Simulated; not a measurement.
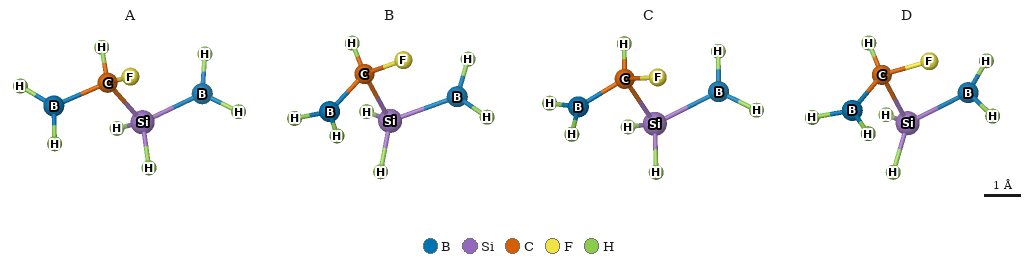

4 geometries from one relaxation of CH₇B₂FSi (coarse preliminary run), in shuffled order. Style: ball-and-stick. Shown at a tilt.

The start comes from a force field.

These are results of RKS PBE-D4/def2-SVP, not measurements. Set-up: force threshold 0.03 eV/Å; at most 200 steps.

**Order the frames from highest to lowest energy.**

A, C, B, D. They are steps 0, 6, 14, 23, at +1.151 eV, +0.261 eV, +0.145 eV relative to the last. After 21 accepted moves (23 points after the start) the energy has fallen by 1.151 eV. Largest force component: 3.6 eV/Å at the start, 0.017 eV/Å at the end. The line search rejected the trial steps at points 12, 22 of the run, counted from 0. The largest move after the best rigid fit is that of an H atom, 1.30 Å. Largest moves by element: H 1.30 Å, F 1.20 Å, B 0.76 Å, Si 0.56 Å, C 0.40 Å. Some distances before and after: B–F 3.435 → 1.784 Å, B–C 1.656 → 1.502 Å, C–F 1.354 → 1.499 Å, B–Si 1.896 → 2.033 Å. Bond angles that change, for instance: B–Si–C 110.3° → 77.6°, B–C–H 106.2° → 126.8°, B–Si–H 106.3° → 126.4°. Among other motions, groups turn about C–Si by about 50°.

Time and hardware: the run behind this (12 atoms in its input) took 26 s of wall time on 4 threads of Arm Neoverse V2. Launch command: `dft run in.yaml --threads 4 --pin off --events-out ev --progress --plain --max-ram 10444MiB`. The host was shared with other jobs. The program was a development build.
